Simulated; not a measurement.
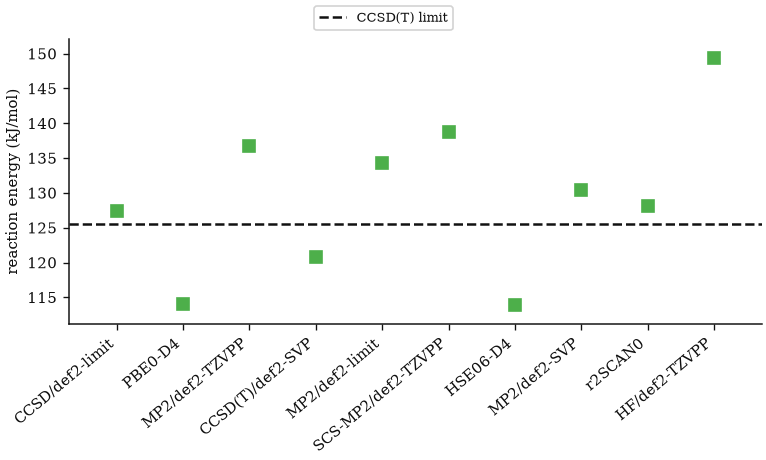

Electronic reaction energy of BSiH₄O₂F (O[SiH2]OBF) + BH₃ (B) → B₂SiH₅OF (B[SiH2]OBF) + H₂O (O) (SMILES in brackets) at several levels (functionals in def2-TZVPP unless a basis is named), isolated molecules at PBE0-D4 triple-zeta geometries, minima by their frequencies, no zero-point or thermal terms. The line is frozen-core CCSD(T) at the basis limit (MP2 extrapolated from triple and quadruple zeta, plus CCSD(T) less MP2 in a smaller set). No dispersion term is added to r2SCAN0. The distance of MP2/def2-TZVPP, CCSD(T)/def2-SVP, SCS-MP2/def2-TZVPP and MP2/def2-SVP to the limit includes basis error.

> What do zero-point energy and temperature add?

Zero-point change 0.9 kJ/mol; at 298.15 K and 1 bar the CCSD(T) limit plus thermal terms gives an enthalpy of reaction of 128.2 and a free energy of 124.9 kJ/mol (harmonic PBE0-D4 modes, ideal gas).

> Give the values.

```tsv
level	kJ/mol	less CCSD(T) limit
CCSD/def2-limit	127.4	1.8
PBE0-D4	114.1	−11.5
MP2/def2-TZVPP	136.7	11.2
CCSD(T)/def2-SVP	120.8	−4.8
MP2/def2-limit	134.3	8.8
SCS-MP2/def2-TZVPP	138.7	13.2
HSE06-D4	113.9	−11.6
MP2/def2-SVP	130.4	4.8
r2SCAN0	128.1	2.6
HF/def2-TZVPP	149.3	23.8
CCSD(T) limit	125.6	0.0
```

Known limits of this run: one conformer of each flexible molecule.
